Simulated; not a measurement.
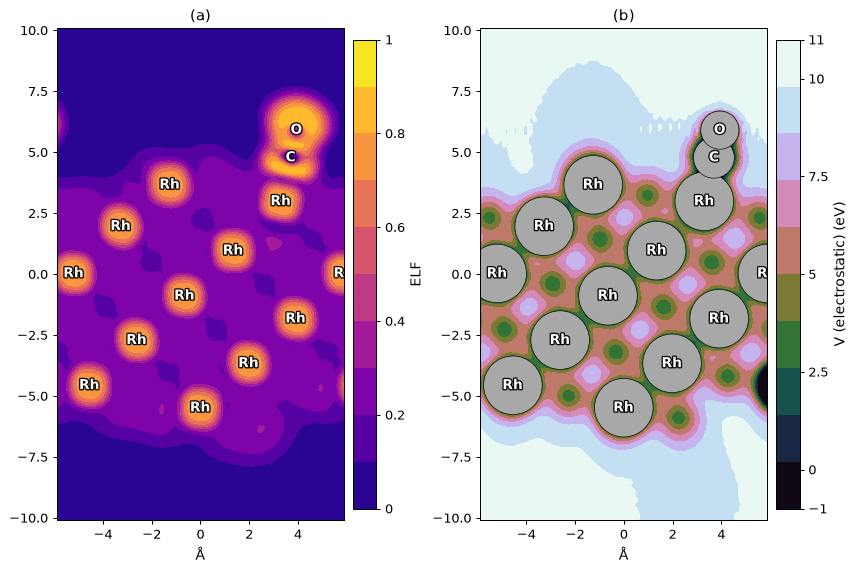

Figure. Rh₄₄CO (slab). (a) electron localisation function; (b) electrostatic potential energy of an electron on the (100) plane of the calculation cell, a cut from vacuum to vacuum. Grey discs cover the atomic cores in the potential map.

Computed without spin polarisation.

Level of theory: DFT PBE, scalar-relativistic, plane waves, PAW.

```yaml
crystal:
  lattice:
    - [5.37825, 0.00000, 0.00000]
    - [0.00000, 11.08756, 0.00000]
    - [0.00000, 0.00000, 28.68481]
  atoms:
    - { symbol: Rh, position: [0.00064, 0.99508, 0.33278] }
    - { symbol: Rh, position: [0.49936, 0.99508, 0.33278] }
    - { symbol: Rh, position: [0.25000, 0.79281, 0.34759] }
    - { symbol: Rh, position: [0.75000, 0.79327, 0.34745] }
    - { symbol: Rh, position: [0.49992, 0.58858, 0.36401] }
    - { symbol: Rh, position: [0.00008, 0.58858, 0.36401] }
    - { symbol: Rh, position: [0.25000, 0.38252, 0.37964] }
    - { symbol: Rh, position: [0.75000, 0.38248, 0.37968] }
    - { symbol: Rh, position: [0.00080, 0.17794, 0.39214] }
    - { symbol: Rh, position: [0.49920, 0.17794, 0.39214] }
    - { symbol: Rh, position: [0.25000, 0.97146, 0.41106] }
    - { symbol: Rh, position: [0.75000, 0.97100, 0.41072] }
    - { symbol: Rh, position: [0.99982, 0.76360, 0.42741] }
    - { symbol: Rh, position: [0.50018, 0.76360, 0.42741] }
    - { symbol: Rh, position: [0.25000, 0.55728, 0.44426] }
    - { symbol: Rh, position: [0.75000, 0.55719, 0.44406] }
    - { symbol: Rh, position: [0.50026, 0.35104, 0.45960] }
    - { symbol: Rh, position: [0.99974, 0.35104, 0.45960] }
    - { symbol: Rh, position: [0.25000, 0.14570, 0.47494] }
    - { symbol: Rh, position: [0.75000, 0.14644, 0.47324] }
    - { symbol: Rh, position: [0.99976, 0.94077, 0.49148] }
    - { symbol: Rh, position: [0.50024, 0.94077, 0.49148] }
    - { symbol: Rh, position: [0.25000, 0.73441, 0.50769] }
    - { symbol: Rh, position: [0.75000, 0.73553, 0.50793] }
    - { symbol: Rh, position: [0.00002, 0.53016, 0.52474] }
    - { symbol: Rh, position: [0.49998, 0.53016, 0.52474] }
    - { symbol: Rh, position: [0.25000, 0.32434, 0.53959] }
    - { symbol: Rh, position: [0.75000, 0.32419, 0.53977] }
    - { symbol: Rh, position: [0.00024, 0.11833, 0.55572] }
    - { symbol: Rh, position: [0.49976, 0.11833, 0.55572] }
    - { symbol: Rh, position: [0.25000, 0.91441, 0.57219] }
    - { symbol: Rh, position: [0.75000, 0.91302, 0.57154] }
    - { symbol: Rh, position: [0.00030, 0.70495, 0.58831] }
    - { symbol: Rh, position: [0.49970, 0.70495, 0.58831] }
    - { symbol: Rh, position: [0.25000, 0.49837, 0.60710] }
    - { symbol: Rh, position: [0.75000, 0.49779, 0.60714] }
    - { symbol: Rh, position: [0.50131, 0.29525, 0.61921] }
    - { symbol: Rh, position: [0.99869, 0.29525, 0.61921] }
    - { symbol: Rh, position: [0.25000, 0.09067, 0.64272] }
    - { symbol: Rh, position: [0.75000, 0.08683, 0.63516] }
    - { symbol: Rh, position: [0.50184, 0.88064, 0.65169] }
    - { symbol: Rh, position: [0.99816, 0.88064, 0.65169] }
    - { symbol: Rh, position: [0.25000, 0.67977, 0.66634] }
    - { symbol: Rh, position: [0.75000, 0.67923, 0.66629] }
    - { symbol: C, position: [0.25000, 0.12618, 0.70502] }
    - { symbol: O, position: [0.25000, 0.14820, 0.74445] }
```

> What do the fields say about this system?

The plane passes through Rh, C and O nuclei.
C–O (1.16 Å): the ELF peaks at about 0.85 between the atoms.
Rh–C (1.83 Å): the ELF peaks at about 0.90 in the valence shell of C, 0.5 Å from its nucleus, and is about 0.30 at the midpoint.
The ELF also peaks beside O, away from the bonds: lone-pair regions.
The features right at Rh lie inside the PAW spheres, where the map follows smoothed inner orbitals and isn't to be read closely.

> Metal or insulator at this level of theory?

It is gapless in this calculation (a metal or semimetal).

Timing: the PBE relaxation behind this (46 atoms in its input) took 18 min on 8 threads of Intel Xeon Platinum 8259CL (Skylake/Cascade Lake), with a peak memory of 18 GiB. Command: `dft run input.yaml --threads 8 --pin off --max-ram 24576MiB --backend cpu --events-out ev --progress --plain --runs-dir out`. The host was shared with other jobs. The program was a development build.
